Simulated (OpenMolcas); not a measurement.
Excited-state calculation, with input and output: GeSiH$_{3}$ClO (part 1 of 3)

- system: GeSiH$_{3}$ClO, SMILES [SiH3][O][Ge][Cl]
- method: CASSCF/ANO-RCC-VDZP, DKH2 (OpenMolcas 26.06)

The geometry comes from this level: PBE0-D4/def2-TZVP.

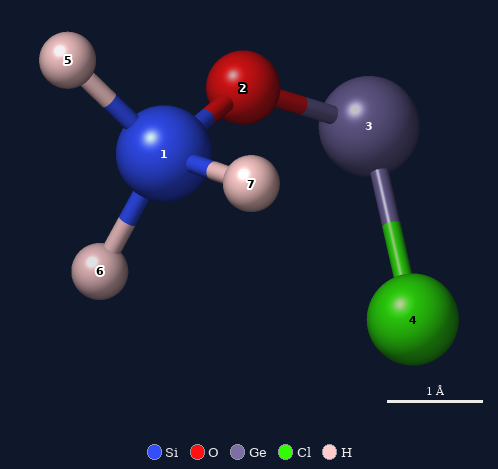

**Figure 1.** The structure as given in the input (ball-and-stick view, seen at a tilt; atoms are numbered from 1 in the order of the input). Sticks mark near contacts. Bond lengths as drawn: Cl–Ge 2.21 Å, Ge–O 1.77 Å, H–Si 1.48 Å and O–Si 1.66 Å.

Results in brief:

| quantity | value |
| --- | --- |
| outcome | converged |
| total energy | −2924.296059 hartree |
| CASSCF energy | −2924.296059 hartree |
| basis functions | 92 |
| lowest singlet excitation | 4.98 eV |
| hardware | 1 thread of AMD EPYC (Zen 3), 192 GiB of memory available, shared host |
| wall time | 14 s |
| peak memory | 0.25 GiB |

Input file:
```
&GATEWAY
COORD=struct.xyz
BASIS=ANO-RCC-VDZP
GROUP=NoSym
RICD
&SEWARD
&RASSCF
FILEORB=$CurrDir/step2.RasOrb
SPIN=1
NACTEL=2 0 0
INACTIVE=36
RAS2=2
CIROOT=3 3 1
ORBLISTING=NoCore
ORBAPPEAR=Compact
&RASSI
NROFJOBIPHS=1 all
```

File struct.xyz:
```
7

Si     0.184400     0.664200    -0.614200
O      0.434500    -0.959500    -0.413800
Ge     0.076600    -2.215900     0.776900
Cl    -0.991800    -0.995100     2.277600
H      0.795900     1.045400    -1.911300
H     -1.268900     0.965100    -0.643300
H      0.830700     1.427800     0.482400
```

Run as:
```bash
export MOLCAS_MEM=1860
pymolcas step11.input > step11.log
```

Output:
```
--- Start Module: gateway ---

                                              &GATEWAY

                       available to each process: 1.9 GB of memory, 1 thread

++    Symmetry information:
      ---------------------

                    Character Table for C1

                             E
                    a        1  x, y, xy, Rz, z, xz, Ry, yz, Rx, I
--

++    Basis set information:
      ----------------------

      Basis set label: SI.ANO-RCC...4S3P1D.

      Electronic valence basis set:
      ------------------
      Associated Effective Charge  14.000000 au
      Associated Actual Charge     14.000000 au
      Nuclear Model: Point charge

      Shell  nPrim  nBasis  Cartesian Spherical Contaminant
         s      17       4        X
         p      12       3        X
         d       5       1                 X

      Basis set label: O.ANO-RCC...3S2P1D.

      Electronic valence basis set:
      ------------------
      Associated Effective Charge   8.000000 au
      Associated Actual Charge      8.000000 au
      Nuclear Model: Point charge

      Shell  nPrim  nBasis  Cartesian Spherical Contaminant
         s      14       3        X
         p       9       2        X
         d       4       1                 X

      Basis set label: GE.ANO-RCC...5S4P2D.

      Electronic valence basis set:
      ------------------
      Associated Effective Charge  32.000000 au
      Associated Actual Charge     32.000000 au
      Nuclear Model: Point charge

      Shell  nPrim  nBasis  Cartesian Spherical Contaminant
         s      20       5        X
         p      17       4        X
         d      11       2                 X

      Basis set label: CL.ANO-RCC...4S3P1D.

      Electronic valence basis set:
      ------------------
      Associated Effective Charge  17.000000 au
      Associated Actual Charge     17.000000 au
      Nuclear Model: Point charge

      Shell  nPrim  nBasis  Cartesian Spherical Contaminant
         s      17       4        X
         p      12       3        X
         d       5       1                 X

      Basis set label: H.ANO-RCC...2S1P.

      Electronic valence basis set:
      ------------------
      Associated Effective Charge   1.000000 au
      Associated Actual Charge      1.000000 au
      Nuclear Model: Point charge

      Shell  nPrim  nBasis  Cartesian Spherical Contaminant
         s       8       2        X
         p       4       1        X
--

++    Molecular structure info:
      -------------------------

                    ************************************************
                    **** Cartesian Coordinates / bohr, angstrom ****
                    ************************************************

     Center  Label                x              y              z                     x              y              z
        1      SI1              0.348465       1.255156      -1.160670              0.184400       0.664200      -0.614200
        2      O2               0.821086      -1.813192      -0.781969              0.434500      -0.959500      -0.413800
        3      GE3              0.144753      -4.187444       1.468128              0.076600      -2.215900       0.776900
        4      CL4             -1.874230      -1.880466       4.304040             -0.991800      -0.995100       2.277600
        5      H5               1.504033       1.975520      -3.611834              0.795900       1.045400      -1.911300
        6      H6              -2.397873       1.823775      -1.215661             -1.268900       0.965100      -0.643300
        7      H7               1.569795       2.698151       0.911604              0.830700       1.427800       0.482400

                    ***************************************
                    *    InterNuclear Distances / bohr    *
                    ***************************************

               1 SI1           2 O2            3 GE3           4 CL4           5 H5            6 H6
    1 SI1      0.000000
    2 O2       3.127546        0.000000
    3 GE3      6.047642        3.340275        0.000000
    4 CL4      6.680985        5.756452        4.176223        0.000000
    5 H5       2.804009        4.777959        8.101591        9.430925        0.000000
    6 H6       2.805125        4.876199        7.057083        6.668036        4.581435        0.000000
    7 H7       2.805031        4.876574        7.053502        6.658354        4.581267        4.586086

               7 H7
    7 H7       0.000000

                    *******************************************
                    *    InterNuclear Distances / angstrom    *
                    *******************************************

               1 SI1           2 O2            3 GE3           4 CL4           5 H5            6 H6
    1 SI1      0.000000
    2 O2       1.655026        0.000000
    3 GE3      3.200274        1.767597        0.000000
    4 CL4      3.535425        3.046183        2.209962        0.000000
    5 H5       1.483817        2.528387        4.287177        4.990631        0.000000
    6 H6       1.484408        2.580373        3.734448        3.528573        2.424391        0.000000
    7 H7       1.484359        2.580572        3.732552        3.523449        2.424302        2.426852

               7 H7
    7 H7       0.000000

                    **************************************
                    *    Valence Bond Angles / degree    *
                    **************************************
                          Atom centers                 Phi
                      5 H5       1 SI1      6 H6       109.53
                      5 H5       1 SI1      7 H7       109.52
                      6 H6       1 SI1      7 H7       109.66
--

            Nuclear Potential Energy            416.55119769 au

--- Stop Module: gateway /rc=_RC_ALL_IS_WELL_ ---
--- Module gateway spent 4 seconds ---

--- Start Module: seward ---

                                              &SEWARD

                       available to each process: 1.9 GB of memory, 1 thread

               SEWARD will generate:
                  Multipole Moment integrals up to order  2
                  Kinetic Energy integrals
                  Nuclear Attraction integrals (point charge)
                  One-Electron Hamiltonian integrals
                  Velocity integrals
                  Relativistic Douglas-Kroll-Hess integrals:
                    - Parametrization         : EXP
                    - DKH order of Hamiltonian: 2
                    - DKH order of Properties : 0
                         - multipole moment operators
                         - electric potential operators
                         - contact operators
                  Orbital angular momentum around ( -0.2006  -2.3263   1.3478 )
                  Velocity quadrupole around ( -0.2006  -2.3263   1.3478 )
                  Atomic mean-field integrals
                  RI decomposed two-electron repulsion integrals stored Cholesky style
                   - acCD auxiliary basis
                   - CD Threshold:   1.00E-04

                   Integrals are discarded if absolute value <: 1.00E-14
                   Integral cutoff threshold is set to       <: 1.00E-16

            Nuclear Potential Energy            416.55119769 au

      Basis set specifications :
      Symmetry species         a
      Basis functions           92

--- Stop Module: seward /rc=_RC_ALL_IS_WELL_ ---
--- Module seward spent 3 seconds ---

--- Start Module: rasscf ---

                                              &RASSCF

                       available to each process: 1.9 GB of memory, 1 thread

      Header of the ONEINT file:
      --------------------------

      OrdInt status: non-squared

      Cartesian coordinates in angstrom:
      -----------------------------------------------------
      No.  Label        X            Y            Z
      -----------------------------------------------------
       1   SI1        0.18440000   0.66420000  -0.61420000
       2   O2         0.43450000  -0.95950000  -0.41380000
       3   GE3        0.07660000  -2.21590000   0.77690000
       4   CL4       -0.99180000  -0.99510000   2.27760000
       5   H5         0.79590000   1.04540000  -1.91130000
       6   H6        -1.26890000   0.96510000  -0.64330000
       7   H7         0.83070000   1.42780000   0.48240000
      -----------------------------------------------------
      Nuclear repulsion energy =  416.55119769

++    Wave function specifications:
      -----------------------------

      Number of closed shell electrons          72
      Number of electrons in active shells       2
      Max number of holes in RAS1 space          0
      Max nr of electrons in RAS3 space          0
      Number of inactive orbitals               36
      Number of active orbitals                  2
      Number of secondary orbitals              54
      Spin quantum number                      0.0
      State symmetry                             1
--

++    Orbital specifications:
      -----------------------

      Symmetry species                           1
                                                 a
      Frozen orbitals                            0
      Inactive orbitals                         36
      Active orbitals                            2
      RAS1 orbitals                              0
      RAS2 orbitals                              2
      RAS3 orbitals                              0
      Secondary orbitals                        54
      Deleted orbitals                           0
      Number of basis functions                 92
--

++    CI expansion specifications:
      ----------------------------

      Number of CSFs                             3
      Number of spin combinations                3
      Number of determinants                     4
      Number of root(s) required                 3
      Root chosen for geometry opt.              3
      CI roots used                              1     2     3
      weights                                0.333 0.333 0.333
      highest root included in the CI            3
      max. size of the explicit Hamiltonian      3
--

++    Optimization specifications:
      ----------------------------

      RASSCF algorithm: LK RI/DF
      Maximum number of macro iterations       200
      Maximum number of SX iterations          100
      Threshold for RASSCF energy            1.000E-08
      Threshold for max MO rotation          1.000E-01
      Threshold for max BLB element          1.000E-04
      Level shift parameter                  5.000E-01
      Make Quasi-Newton update
--

      The MO-coefficients are taken from the file:
      step2.RasOrb
      Title: RASSCF average (pseudo-natural) orbitals

      Total molecular charge    0.00

      ************************************************************************************************************************
      *                                            Wave function control section                                             *
      ************************************************************************************************************************

                                         RASSCF iterations: Energy and convergence statistics
                                         ----------------------------------------------------

          iter iter root      energy       change     param      element    value   shift minimum  type update hh:mm:ss
 Nr of preliminary CI iterations:   1
      Total energies have been shifted. Add                -2000.00 au
        1   1    3    0  -924.11176604    0.00E+00  -1.13E-05   29  37 1 -8.51E-06   0.25   0.00    SX    NO    0:00:00
        2   1    3    0  -924.11176604   -4.80E-10   6.91E-06   29  37 1 -5.22E-06   0.25   0.00    SX    NO    0:00:00
        3   1    3    0  -924.11176604   -2.13E-10   4.49E-06   29  37 1 -3.40E-06   0.25   0.00    SX    NO    0:00:00
        4   1    3    0  -924.11176604   -7.64E-11   3.39E-06   29  37 1 -2.14E-06   0.25   0.00    SX    NO    0:00:00
      Convergence after  4 iterations
        5   1    3    0  -924.11176604   -4.64E-11   3.39E-06   36  37 1 -1.57E-06   0.25   0.00    SX    NO    0:00:00

      ************************************************************************************************************************
                                                      Wave function printout:
                       occupation of active orbitals, and spin coupling of open shells (u,d: Spin up or down)
      ************************************************************************************************************************

      Note: transformation to natural orbitals
      has been made, which may change the order of the CSFs.

      printout of CI-coefficients larger than  0.05 for root  1
      energy=   -2924.296059
      conf/sym  11     Coeff  Weight
             1  20   0.48047 0.23085
             2  ud   0.77146 0.59515
             3  02   0.41713 0.17400

      printout of CI-coefficients larger than  0.05 for root  2
      energy=   -2924.113169
      conf/sym  11     Coeff  Weight
             1  20  -0.70592 0.49832
             2  ud   0.05796 0.00336
             3  02   0.70592 0.49832

      printout of CI-coefficients larger than  0.05 for root  3
      energy=   -2923.926070
      conf/sym  11     Coeff  Weight
             1  20   0.52041 0.27083
             2  ud  -0.63364 0.40149
             3  02   0.57243 0.32768

      Natural orbitals and occupation numbers for root  1
      sym 1:   1.980941   0.019059

      Natural orbitals and occupation numbers for root  2
      sym 1:   0.999996   1.000004

      Natural orbitals and occupation numbers for root  3
      sym 1:   0.019059   1.980941

      ************************************************************************************************************************
      *                                                    Final results                                                     *
      ************************************************************************************************************************

++    Final optimization conditions:
      ------------------------------

      Average CI energy                           -2924.11176604
      RASSCF energy for state  3                  -2923.92607049
      Super-CI energy                                -0.00000000
      RASSCF energy change                           -0.00000000
      Max change in MO coefficients              -3.540E-06
      Max non-diagonal density matrix element     3.392E-06
      Maximum BLB matrix element                 -1.573E-06
      (orbital pair  36,  37 in symmetry   1)
      Norm of electronic gradient            9.989E-02
--

      Final state energy(ies):
      ------------------------

::    RASSCF root number  1 Total energy:  -2924.29605909
::    RASSCF root number  2 Total energy:  -2924.11316852
::    RASSCF root number  3 Total energy:  -2923.92607049
```
